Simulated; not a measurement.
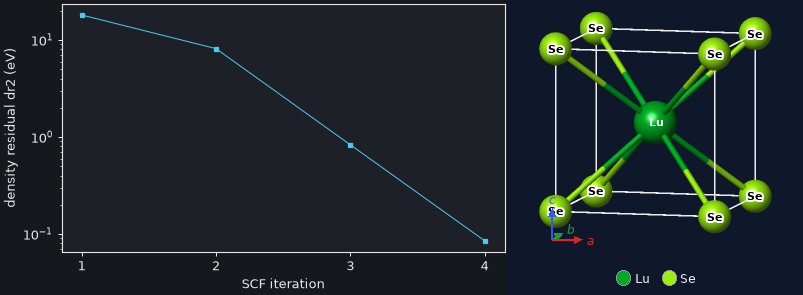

Beside the plot: the structure in its conventional cell.

The plot shows the SCF iterations of a calculation: density residual dr2.

LuSe (4 atoms in the cell), run with an electronic-structure code.

```
crystal:
  lattice:
    - [4.9343690022, 0.0, 0.0]
    - [0.0, 4.9343690022, 0.0]
    - [0.0, 0.0, 3.4880792819]
  atoms:
    - { symbol: Lu, position: [0.5, 0.0, 0.4999846277] }
    - { symbol: Lu, position: [0.0, 0.5, 0.5000153723] }
    - { symbol: Se, position: [0.0, 0.0, 0.0] }
    - { symbol: Se, position: [0.5, 0.5, 0.0] }
basis:
  ecutwfc: 420
  ecutrho_ratio: 4
  precision: f64
kpoints:
  mp_grid: { grid: [8, 8, 10] }
hamiltonian:
  xc: pbe
  pseudopotentials: { kind: paw_fr }
scf:
  occupations: { method: gaussian, width: 0.05 }
  eigensolver: { kind: davidson }
output:
  forces: true
  stress: true
magnetization:
  noncollinear: true
  spin_orbit: true
```

Command:
```bash
dft run input.yaml --threads 2 --pin off --max-ram 2662MiB --backend cpu --events-out ev --progress --plain --runs-dir out
```

**How did this run end?**

It was still iterating, at step 4, when the time limit ended it. The residual is still falling at the last step (down to 0.09). From the first spectrum the program read the system as a metal and chose the Kerker preconditioner.

**What is the residual at the start and at the end?**

It starts near 18 and ends near 0.09 eV.

The run behind this (4 atoms in its input) was stopped at its time limit after 88 s of wall time on 2 threads of Arm Neoverse V1, with a peak memory of 1.2 GiB. The host was shared, so the time is rough. The program was a development build.
